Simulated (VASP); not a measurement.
**Band-edge properties of Be2Sn**

Aim: the gap of Be2Sn, the masses at its band edges and their response to strain. The cell is generated by rule, not measured, and may not be a known phase.

Method: PBEsol; plane waves and PAW (Sn_d, Be), in the first sound run; inputs show where later runs differ, in VASP 6.6.1.

The structure was built from a prototype and need not be the compound's stable phase.

**1. The starting structure**

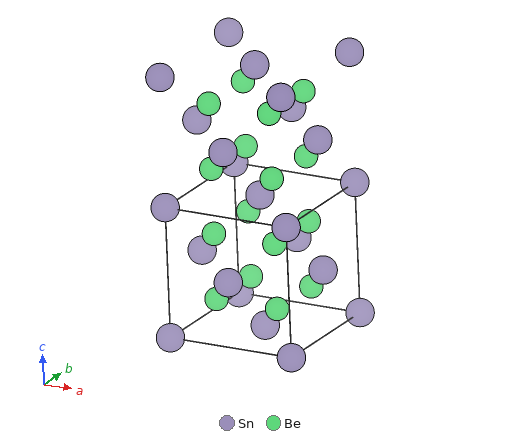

The starting structure, seen slightly off an axis (tin purple, beryllium green). 1×1×2 cells are drawn. This picture shows the conventional cell, with its axes. Some periodic images of atoms are drawn too.

Coordinates:

```
Sn Be
1.0
     0.00000    2.83063    2.83063
     2.83063    0.00000    2.83063
     2.83063    2.83063    0.00000
Sn Be
1 2
Direct
  0.00000 0.00000 0.00000
  0.25000 0.25000 0.25000
  0.75000 0.75000 0.75000
```

**2. Relaxation of the atoms**

The cell is kept as given; the atoms are relaxed first, so that no residual force shifts the band edges.

INCAR

```
SYSTEM = Be2Sn
PREC = Accurate
ENCUT = 400
EDIFF = 1E-06
NELM = 100
ISMEAR = 0
SIGMA = 0.02
LREAL = .FALSE.
ALGO = Normal
GGA = PS
NBANDS = 15
LORBIT = 11
LWAVE = .FALSE.
LCHARG = .FALSE.
KPAR = 4
IBRION = 2
NSW = 40
ISIF = 2
EDIFFG = -0.005
```

POSCAR

```
Be2Sn
1.0
    0.0000000000      2.8306300000      2.8306300000
    2.8306300000      0.0000000000      2.8306300000
    2.8306300000      2.8306300000      0.0000000000
Sn Be
1 2
Direct
    0.0000000000      0.0000000000      0.0000000000
    0.2500000000      0.2500000000      0.2500000000
    0.7500000000      0.7500000000      0.7500000000
```

KPOINTS

```
Automatic mesh
0
Gamma
8 8 8
0 0 0
```

Potentials, in the order of the species: Sn_d and Be (PBE family, release 64).

Command:

```
$ mpirun -np 4 vasp_std
```

The program printed:

```text
[banner, memory and clock lines left out]
running    4 mpi-ranks, on    1 nodes
 distrk:  each k-point on    1 cores,    4 groups
 distr:  one band on    1 cores,    1 groups

 POSCAR found type information on POSCAR SnBe
 POSCAR found :  2 types and       3 ions
|                                                                             |
|               ----> ADVICE to this user running VASP <----                  |
|                                                                             |
|     You enforced a specific xc type in the INCAR file but a different       |
|     [... a line on the potential file left out ...]
|     I HOPE YOU KNOW WHAT YOU ARE DOING!                                     |
|                                                                             |

 LDA part: xc-table for (Slater+PW92), standard interpolation
 POSCAR, INCAR and KPOINTS ok, starting setup
 FFT: planning ... GRIDC
 FFT: planning ... GRID_SOFT
 FFT: planning ... GRID
 WAVECAR not read
 entering main loop
       N       E                     dE             d eps       ncg     rms          rms(c)
DAV:   1     0.925335003674E+02    0.92534E+02   -0.76809E+03   870   0.129E+03
DAV:   2    -0.384571299248E+01   -0.96379E+02   -0.93921E+02   961   0.318E+02
DAV:   3    -0.106708073617E+02   -0.68251E+01   -0.68046E+01  1157   0.792E+01
DAV:   4    -0.108190473492E+02   -0.14824E+00   -0.14822E+00  1017   0.133E+01
DAV:   5    -0.108244163569E+02   -0.53690E-02   -0.53688E-02  1199   0.235E+00    0.401E+00
DAV:   6    -0.107244843118E+02    0.99932E-01   -0.68972E-02  1094   0.437E+00    0.219E+00
DAV:   7    -0.106827862546E+02    0.41698E-01   -0.44407E-02  1367   0.315E+00    0.222E-01
DAV:   8    -0.106815565453E+02    0.12297E-02   -0.41415E-03  1066   0.853E-01    0.657E-02
DAV:   9    -0.106816523257E+02   -0.95780E-04   -0.13163E-04  1073   0.966E-02    0.186E-02
DAV:  10    -0.106816619655E+02   -0.96397E-05   -0.12790E-05  1105   0.279E-02    0.399E-03
DAV:  11    -0.106816625225E+02   -0.55700E-06   -0.11279E-06  1021   0.820E-03
   1 F= -.10681663E+02 E0= -.10681452E+02  d E =-.106817E+02
 curvature:   0.00 expect dE= 0.000E+00 dE for cont linesearch  0.000E+00
 trial: gam= 0.00000 g(F)=  0.605E-46 g(S)=  0.000E+00 ort = 0.000E+00 (trialstep = 0.100E+01)
 search vector abs. value=  0.100E-09
 reached required accuracy - stopping structural energy minimisation
```

The job ended after 2.8 s (4 MPI ranks of AMD EPYC 9R45, shared host; peak memory 0.51 GiB; 9.1 s of CPU time).

Lines that name or quote the potential files are left out of all logs, and their timing lines are given in words.

OUTCAR, selected parts (step 2):

```text
ion  position               nearest neighbor table
   1  0.000  0.000  0.000-   3 2.45   3 2.45   3 2.45   2 2.45   3 2.45   2 2.45   2 2.45   2 2.45

  LATTYP: Found a face centered cubic cell.
 ALAT       =     5.6612600000

 Subroutine GETGRP returns: Found 48 space group operations
 (whereof 48 operations were pure point group operations)

The static configuration has the point symmetry O_h .

 Found     29 irreducible k-points:

   k-points           NKPTS =     29   k-points in BZ     NKDIM =     29   number of bands    NBANDS=     15

   dimension x,y,z NGX =    28 NGY =   28 NGZ =   28
   dimension x,y,z NGXF=    56 NGYF=   56 NGZF=   56

   ENCUT  =  400.0 eV  29.40 Ry    5.42 a.u.   6.53  6.53  6.53*2*pi/ulx,y,z

   NELECT =      18.0000    total number of electrons

 k-points in reciprocal lattice and weights: Automatic mesh
   0.00000000  0.00000000  0.00000000       0.002
   0.12500000  0.00000000  0.00000000       0.016
   0.25000000  0.00000000  0.00000000       0.016
   0.37500000  0.00000000  0.00000000       0.016
   0.50000000  0.00000000  0.00000000       0.008
   0.12500000  0.12500000  0.00000000       0.012
   0.25000000  0.12500000  0.00000000       0.047
   0.37500000  0.12500000  0.00000000       0.047
   0.50000000  0.12500000  0.00000000       0.047
[...]
-0.37500000  0.50000000  0.12500000       0.023
  -0.25000000  0.50000000  0.25000000       0.012

 average (electrostatic) potential at core
       1 -99.3481       2 -33.6442       3 -33.6442

 E-fermi :   7.6389

 k-point     1 :       0.0000    0.0000    0.0000
  band No.  band energies     occupation
    ...
      2     -14.0718      2.00000
      3     -14.0718      2.00000
      4     -13.9600      2.00000
      5     -13.9600      2.00000
      6      -4.1866      2.00000
      7       8.3695      0.00000
      8       8.3695      0.00000
      9       8.3695      0.00000
     10       8.6734      0.00000
     11       8.6734      0.00000
    ...

 k-point     2 :       0.1250    0.0000    0.0000
  band No.  band energies     occupation
    ...
      5     -13.9599      2.00000
      6      -3.9956      2.00000
      7       6.0722      2.00000
      8       7.5385      2.00000
      9       7.5385      2.00000
     10       9.4695      0.00000
     11       9.4695      0.00000
     12       9.7803      0.00000
     13      12.1287      0.00000
     14      12.7999      0.00000
    ...

 k-point     3 :       0.2500    0.0000    0.0000
  band No.  band energies     occupation
    ...
      5     -13.9588      2.00000
      6      -3.4327      2.00000
      7       3.6013      2.00000
      8       6.8158      2.00000
      9       6.8158      2.00000
     10       9.6339      0.00000
     11       9.6339      0.00000
     12       9.8876      0.00000
     13      12.1069      0.00000
     14      13.4228      0.00000
    ...

  Total        1.2454856      1.2454856      1.2454856      0.0000000      0.0000000     -0.0000000
  in kB       43.9916212     43.9916212     43.9916212      0.0000000      0.0000000     -0.0000000
  external PRESSURE =      43.9916212 kB  Pullay stress =       0.0000000 kB

  energy-cutoff  :      400.00
  volume of cell :       45.36
      direct lattice vectors                 reciprocal lattice vectors
     0.000000000  2.830630000  2.830630000    -0.176639123  0.176639123  0.176639123
     2.830630000  0.000000000  2.830630000     0.176639123 -0.176639123  0.176639123
     2.830630000  2.830630000  0.000000000     0.176639123  0.176639123 -0.176639123

 POSITION                                       TOTAL-FORCE (eV/Angst)
 -----------------------------------------------------------------------------------
      0.00000      0.00000      0.00000        -0.000000      0.000000     -0.000000
      1.41532      1.41532      1.41532         0.000000      0.000000      0.000000
      4.24595      4.24595      4.24595        -0.000000     -0.000000     -0.000000
 -----------------------------------------------------------------------------------
    total drift:                               -0.000000     -0.000000      0.000000

  FREE ENERGIE OF THE ION-ELECTRON SYSTEM (eV)
  ---------------------------------------------------
  free  energy   TOTEN  =       -10.6816625225 eV

  energy  without entropy=      -10.6812412022  energy(sigma->0) =      -10.68145186

 reached required accuracy - stopping structural energy minimisation

 total charge
# of ion       s       p       d       tot
------------------------------------------
    1        1.098   1.665   9.980  12.742
    2        0.369   0.563   0.000   0.932
    3        0.369   0.563   0.000   0.932
--------------------------------------------------
tot          1.836   2.790   9.980  14.606

[... 3 further parts left out ...]
```

CONTCAR:

```
Be2Sn
   1.00000000000000
     0.0000000000000000    2.8306300000000002    2.8306300000000002
     2.8306300000000002    0.0000000000000000    2.8306300000000002
     2.8306300000000002    2.8306300000000002    0.0000000000000000
  Sn              Be
     1     2
Direct
     0.0000000000000000    0.0000000000000000    0.0000000000000000
     0.2500000000000000    0.2500000000000000    0.2500000000000000
     0.7500000000000000    0.7500000000000000    0.7500000000000000
```

The PAW data sets were made with PBE, which is usual practice but a small mismatch for other functionals. The run keeps the 48 symmetry operations of its start, so it cannot find a distortion of lower symmetry.

The forces vanish from the start, and no atom moves.

Numbers from this step:

* SCF cycles: 11
* electrons: 18
* bands: 15
* irreducible k-points: 29
* symmetry operations: 48
* free energy (TOTEN): -10.68 eV
* energy at zero smearing: -10.68 eV
* Fermi energy: 7.639 eV
* pressure: 4.399 GPa
* metallic: yes

**3. Bands on a dense mesh**

A dense even mesh and a path are solved together, since either alone can miss a band edge.

INCAR, as its differences from that of step 2:

```diff
@@ -10,3 +10,3 @@
 GGA = PS
-NBANDS = 15
+NBANDS = 22
 LORBIT = 11
@@ -15,5 +15,2 @@
 KPAR = 4
-IBRION = 2
-NSW = 40
 ISIF = 2
-EDIFFG = -0.005
```

POSCAR is that of step 2.

KPOINTS

```
Automatic mesh
0
Gamma
12 12 12
0 0 0
```

KPOINTS_OPT

```
Line mode
24
Line-mode
Reciprocal
  0.00000000   0.00000000   0.00000000 GAMMA
  0.50000000   0.00000000   0.50000000 X

  0.50000000   0.00000000   0.50000000 X
  0.50000000   0.25000000   0.75000000 W

  0.50000000   0.25000000   0.75000000 W
  0.37500000   0.37500000   0.75000000 K

  0.37500000   0.37500000   0.75000000 K
  0.00000000   0.00000000   0.00000000 GAMMA

  0.00000000   0.00000000   0.00000000 GAMMA
  0.50000000   0.50000000   0.50000000 L

  0.50000000   0.50000000   0.50000000 L
  0.62500000   0.25000000   0.62500000 U

  0.62500000   0.25000000   0.62500000 U
  0.50000000   0.25000000   0.75000000 W

  0.50000000   0.25000000   0.75000000 W
  0.50000000   0.50000000   0.50000000 L

  0.50000000   0.50000000   0.50000000 L
  0.37500000   0.37500000   0.75000000 K

  0.62500000   0.25000000   0.62500000 U
  0.50000000   0.00000000   0.50000000 X
```

Command:

```
$ mpirun -np 4 vasp_std
```

The program printed:

```text
[banner, memory and clock lines left out]
running    4 mpi-ranks, on    1 nodes
 distrk:  each k-point on    1 cores,    4 groups
 distr:  one band on    1 cores,    1 groups

 POSCAR found type information on POSCAR SnBe
 POSCAR found :  2 types and       3 ions
 [... a notice as in an earlier step ...]

 LDA part: xc-table for (Slater+PW92), standard interpolation
 POSCAR, INCAR and KPOINTS ok, starting setup
 FFT: planning ... GRIDC
 FFT: planning ... GRID_SOFT
 FFT: planning ... GRID
 WAVECAR not read
 entering main loop
       N       E                     dE             d eps       ncg     rms          rms(c)
DAV:   1     0.116881861965E+03    0.11688E+03   -0.66821E+03  3496   0.876E+02
DAV:   2     0.205698077029E+01   -0.11482E+03   -0.10799E+03  3414   0.296E+02
DAV:   3    -0.104846550924E+02   -0.12542E+02   -0.12422E+02  3910   0.721E+01
DAV:   4    -0.108180805665E+02   -0.33343E+00   -0.33328E+00  3654   0.127E+01
DAV:   5    -0.108261496899E+02   -0.80691E-02   -0.80689E-02  4082   0.202E+00    0.401E+00
DAV:   6    -0.107258637460E+02    0.10029E+00   -0.53342E-02  4338   0.303E+00    0.220E+00
DAV:   7    -0.106842436649E+02    0.41620E-01   -0.33956E-02  4824   0.213E+00    0.220E-01
DAV:   8    -0.106829957876E+02    0.12479E-02   -0.35897E-03  4142   0.600E-01    0.775E-02
DAV:   9    -0.106831011600E+02   -0.10537E-03   -0.17077E-04  3636   0.740E-02    0.100E-02
DAV:  10    -0.106831082367E+02   -0.70767E-05   -0.67964E-06  3782   0.161E-02    0.517E-03
DAV:  11    -0.106831089751E+02   -0.73843E-06   -0.96420E-07  3422   0.429E-03
   1 F= -.10683109E+02 E0= -.10683079E+02  d E =-.602271E-04
 Start KPOINTS_OPT (optional k-point list driver)
k-point batch [1-72\240]
       N       E                     dE             ncg
DAV:   1     0.286110253154E+03   -0.34254E+05     3456
DAV:   2    -0.790285657267E+04   -0.81890E+04     3324
DAV:   3    -0.878958174397E+04   -0.88673E+03     3960
DAV:   4    -0.881245197408E+04   -0.22870E+02     3854
DAV:   5    -0.881300165257E+04   -0.54968E+00     4054
DAV:   6    -0.881301862412E+04   -0.16972E-01     4122
DAV:   7    -0.881301932597E+04   -0.70184E-03     4392
DAV:   8    -0.881301933625E+04   -0.10287E-04     3190
DAV:   9    -0.881301933684E+04   -0.58198E-06     2558
[...]
k-point batch [217-240\240]
       N       E                     dE             ncg
DAV:   1     0.255260780532E+05   -0.13863E+05     1178
DAV:   2     0.227621545183E+05   -0.27639E+04     1120
DAV:   3     0.224746530840E+05   -0.28750E+03     1346
DAV:   4     0.224675504778E+05   -0.71026E+01     1304
DAV:   5     0.224673776409E+05   -0.17284E+00     1276
DAV:   6     0.224673700892E+05   -0.75517E-02     1380
DAV:   7     0.224673697137E+05   -0.37555E-03     1478
DAV:   8     0.224673697074E+05   -0.62704E-05     1106
DAV:   9     0.224673697073E+05   -0.89392E-07      830
```

It took 20 s on 4 MPI ranks; peak memory 0.74 GiB.

Parts of OUTCAR (step 3):

```text
The static configuration has the point symmetry O_h .

 Found     72 irreducible k-points:

   k-points           NKPTS =     72   k-points in BZ     NKDIM =     72   number of bands    NBANDS=     22

   NELECT =      18.0000    total number of electrons

 E-fermi :   7.6309

 k-point     1 :       0.0000    0.0000    0.0000
  band No.  band energies     occupation
    ...
      2     -14.0761      2.00000
      3     -14.0761      2.00000
      4     -13.9645      2.00000
      5     -13.9645      2.00000
      6      -4.1874      2.00000
      7       8.3704      0.00000
      8       8.3704      0.00000
      9       8.3704      0.00000
     10       8.6721      0.00000
     11       8.6721      0.00000
    ...

 k-point     2 :       0.0833    0.0000    0.0000
  band No.  band energies     occupation
    ...
      3     -14.0741      2.00000
      4     -13.9645      2.00000
      5     -13.9645      2.00000
      6      -4.1023      2.00000
      7       6.9250      2.00000
      8       7.8358      0.00000
      9       7.8358      0.00000
     10       9.2062      0.00000
     11       9.2062      0.00000
     12       9.5601      0.00000
    ...

  Total        1.2826131      1.2826131      1.2826131     -0.0000000     -0.0000000     -0.0000000
  in kB       45.3029974     45.3029974     45.3029974     -0.0000000     -0.0000000     -0.0000000
  external PRESSURE =      45.3029974 kB  Pullay stress =       0.0000000 kB

 POSITION                                       TOTAL-FORCE (eV/Angst)
 -----------------------------------------------------------------------------------
      0.00000      0.00000      0.00000        -0.000000     -0.000000      0.000000
      1.41532      1.41532      1.41532        -0.000000     -0.000000     -0.000000
      4.24595      4.24595      4.24595         0.000000      0.000000      0.000000
 -----------------------------------------------------------------------------------
    total drift:                               -0.000000     -0.000000      0.000000

  FREE ENERGIE OF THE ION-ELECTRON SYSTEM (eV)
  ---------------------------------------------------
  free  energy   TOTEN  =       -10.6831089751 eV

  energy  without entropy=      -10.6830487481  energy(sigma->0) =      -10.68307886

 total charge
# of ion       s       p       d       tot
------------------------------------------
    1        1.098   1.662   9.981  12.741
    2        0.372   0.560   0.000   0.933
    3        0.372   0.560   0.000   0.933
--------------------------------------------------
tot          1.843   2.783   9.981  14.607

[... 6 parts as in an earlier step ...]

[... 6 further parts left out ...]
```

This step gave:

| Property | Result |
| --- | --- |
| bands | 22 |
| irreducible k-points | 72 |
| Fermi energy | 7.631 eV |
| pressure | 4.530 GPa |

The electronic bands at the labelled points (eV, zero at the Fermi level; # counts the bands kept):

```csv
point,#1,#2,#3,#4,#5,#6,#7,#8
Γ,-11.82,0.74,0.74,0.74,1.04,1.04,1.04,4.15
X,-8.63,-6.46,-3.82,-3.82,-0.34,0.50,7.05,7.05
W,-8.48,-5.51,-5.51,-4.72,2.88,2.88,4.36,4.71
K,-8.63,-5.96,-5.54,-3.25,0.33,3.40,5.02,6.25
Γ,-11.82,0.74,0.74,0.74,1.04,1.04,1.04,4.15
L,-9.56,-7.15,-1.39,-1.39,1.44,1.44,2.17,4.15
U,-8.63,-5.96,-5.54,-3.25,0.33,3.40,5.02,6.25
W,-8.48,-5.51,-5.51,-4.72,2.88,2.88,4.36,4.71
L,-9.56,-7.15,-1.39,-1.39,1.44,1.44,2.17,4.15
K,-8.63,-5.96,-5.54,-3.25,0.33,3.40,5.02,6.25
jump to U,-8.63,-5.96,-5.54,-3.25,0.33,3.40,5.02,6.25
X,-8.63,-6.46,-3.82,-3.82,-0.34,0.50,7.05,7.05
```

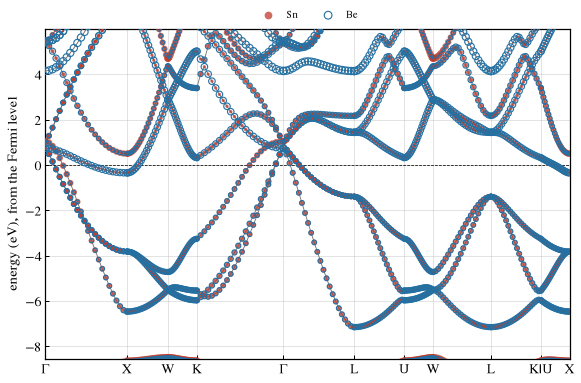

Electronic bands along the path; dots are coloured as in the legend, and their area grows with the weight.

Of the bands kept, 4 cross the Fermi level on this path.

(Continued in part 2 of 2.)

[Lines on the potential files, build, host, timing and source positions are cut from VASP's logs without a mark.]

[Logs are printed without paths, hosts, clocks, repeated set-up lines and the standing remarks that a program may print on its own settings, such as how far it seeks lower states.]

[Hosts, paths, dates, database ids (printed as entryN), source tags and the programs' standing remarks are cut or masked in the printed files.]

[In band tables of VASP the shares of atoms and orbitals are scaled to a sum of 1 inside the atoms' spheres.]
